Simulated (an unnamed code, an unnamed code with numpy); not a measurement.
# InP: Seebeck coefficient, 300 K against p-type doping, fitted and tested on a withheld row

System: InP, 1 P and 1 In in the cell, space group F-43m. Cell as run: a = 4.177, b = 4.177, c = 4.177 Å, angles 60.0, 60.0, 60.0°, 2 atoms. From the study “InP: band edges, effective masses and transport”.

Method: DFT r2SCAN, scalar-relativistic, plane waves, PAW; PAW set soft_1 (unnamed code). Settings shared by all rows: cutoff 500 eV. The valence top is 3-fold degenerate, so holes have several branches whose masses depend on direction. Spin–orbit coupling, left out here, would split a branch off, which lowers the hole density of states and the p-type Seebeck coefficient. Semilocal functionals usually give gaps that are too small, and light masses that are too light along with them. Spin–orbit coupling is left out, which can shift and split bands of the heavier elements.

Boltzmann transport in rigid bands with a constant relaxation time, without phonon drag. Mean of the diagonal.

The table, with one value held back:

| p-type doping (cm⁻³) | Seebeck coefficient, 300 K (μV/K) |
| --- | --- |
| 1.000e17 | 755.4 |
| 1.000e18 | 557.1 |
| 3.000e18 | 462.9 |
| 1.000e19 | ? |
| 3.000e19 | 268.9 |
| 1.000e20 | 172.7 |
| 3.000e20 | 93.1 |
| 1.000e21 | 44.0 |

**Question.** What Seebeck coefficient, 300 K should the row at p-type doping = 1.000e19 cm⁻³ hold? Fit a suitable law to the other rows.

**Law.** For a non-degenerate semiconductor the Seebeck coefficient moves by (k/e) ln 10 = 198 μV/K for each decade of carriers, a straight line in log10 n. Only rows with |S| over 200 μV/K (a picked bound, near the onset of degeneracy) and past any maximum of |S| are used. In symbols, S = c0 + c1 log10 n, with Seebeck coefficient, 300 K in μV/K.

**Fit.** Least squares on 4 rows: the means are 18.2385 for log10 n and 511.075 for the value; the sums about the means are Sxx = 3.18153 and Sxy = -624.997. So c1 = Sxy/Sxx = -196.445 and c0 = 511.075 − c1 × 18.2385 = 4093.95.

| p-type doping (cm⁻³) | log10 n | computed | fit | computed − fit |
| --- | --- | --- | --- | --- |
| 1.000e17 | 17 | 755.4 | 754.38 | 1.02 |
| 1.000e18 | 18 | 557.1 | 557.94 | -0.84 |
| 3.000e18 | 18.477 | 462.9 | 464.24 | -1.34 |
| 3.000e19 | 19.477 | 268.9 | 267.79 | 1.11 |

The slope is -196 μV/K a decade, 99 % of the non-degenerate 198.

**Prediction.** At p-type doping = 1.000e19 cm⁻³, log10 n = 19, so the law predicts 361.49 μV/K. The computed value is 360.4 μV/K, 1.09 below the prediction (0.3 % of it). The row lies between fitted rows, so this is an interpolation. The miss is about equal to the rms residual of the fit, 1.09.

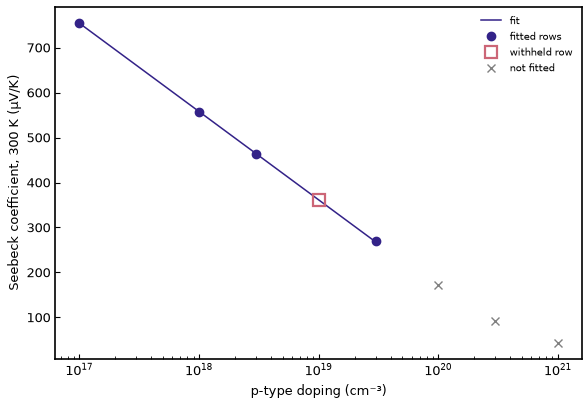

The rows, the fitted law and the withheld row.

Measured cost of this study's runs, whether or not they are used above (unnamed code, r2SCAN, InP, 2 atoms, cutoff 500 eV), all on 4 threads of AMD EPYC (Zen 3), shared host:

| run | k-mesh | dense mesh | runs | wall time |
| --- | --- | --- | --- | --- |
| SCF | 6×6×6 | – | 1 | 2.1 s |
| cell relaxation | 8×8×8 | – | 2 | 5.9 to 12 s each |
| SCF, dense-mesh levels and bands, from a saved state | 8×8×8 | 18×18×18 | 1 | 12 s |
| SCF and states at listed k-points, from a saved state | 8×8×8 | – | 1 | 9.3 s |

Each time is that of one step. Some steps read the files of earlier runs, which need not all be listed here.

[Hosts, paths, dates, database ids (printed as entryN), source tags and the programs' standing remarks are cut or masked in the printed files.]
